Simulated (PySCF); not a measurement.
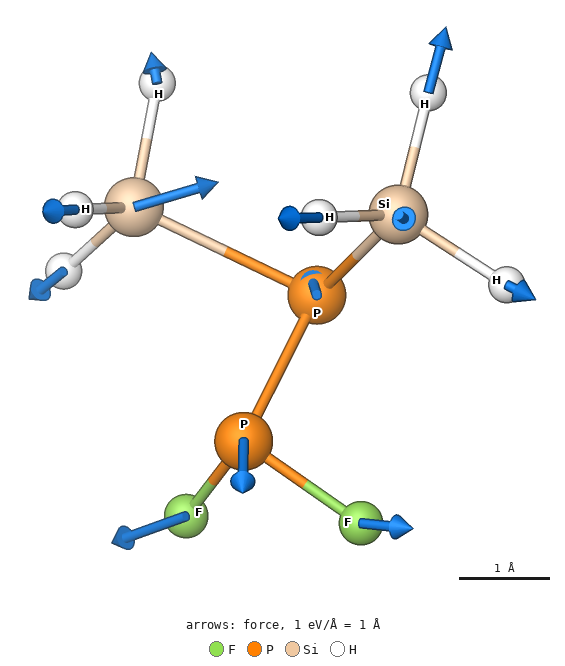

Starting geometry of Si₂P₂H₆F₂ with the computed forces as blue arrows. A ball-and-stick model, seen at a tilt.

The start comes from GFN2-xTB. Its atoms were then displaced at random by about 0.01 Å.

Computed with PBE0-D3(BJ)/def2-SVP geometry optimisation, gas phase (PySCF 2.14.0, density-fitted response routines). 

What follows when this structure is relaxed?

It isn't relaxed: the largest force vector, on an F atom, is 1.23 eV/Å. The final displacements have little in common with the starting forces (cosine between the two patterns −0.03). The largest move after the best rigid fit is that of an F atom, 0.85 Å. By element the largest moves are F 0.85 Å, H 0.46 Å, P 0.38 Å, Si 0.19 Å. Some distances before and after: P–P 2.163 → 2.239 Å, H–Si 1.453 → 1.494 Å, P–Si 2.232 → 2.269 Å, F–P 1.588 → 1.611 Å. Bond angles that change, for instance: Si–P–Si 102.4° → 95.5°, P–P–Si 90.0° → 95.5°, P–Si–H 105.0° → 109.4°. Among other motions, groups turn about P–P by about 40°. The energy falls by 5.90 kcal/mol in 18 geometry steps.

Timing: the PBE0-D3(BJ)/def2-SVP geometry optimisation behind this (12 atoms in its input) took 2.4 min (wall time) on one thread of Arm Neoverse V1, with a peak memory of 0.56 GiB. The host was shared, so the time is rough.
